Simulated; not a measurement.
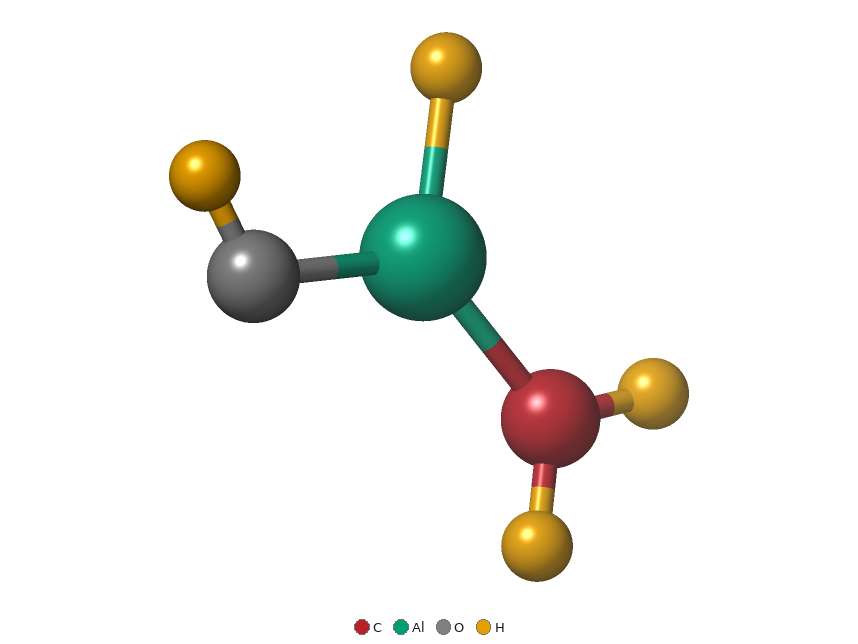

The species has charge −1 and is a spin singlet. Computed geometry: PBE0-D4/def2-TZVPD optimisation. No frequency run is at hand to confirm it as a minimum. Properties computed with RKS PBE0-D4/def2-TZVPD.

Predict the main results.

The species is CH₄AlO⁻ (`[CH2-][AlH][OH]`).
- dispersion correction: −9.4 kJ/mol

Run time: the PBE0-D4/def2-TZVPD relaxation behind this (7 atoms in its input) took 40 s of wall time on 2 threads of Arm Neoverse V2. The host was shared, and the program was a development build.
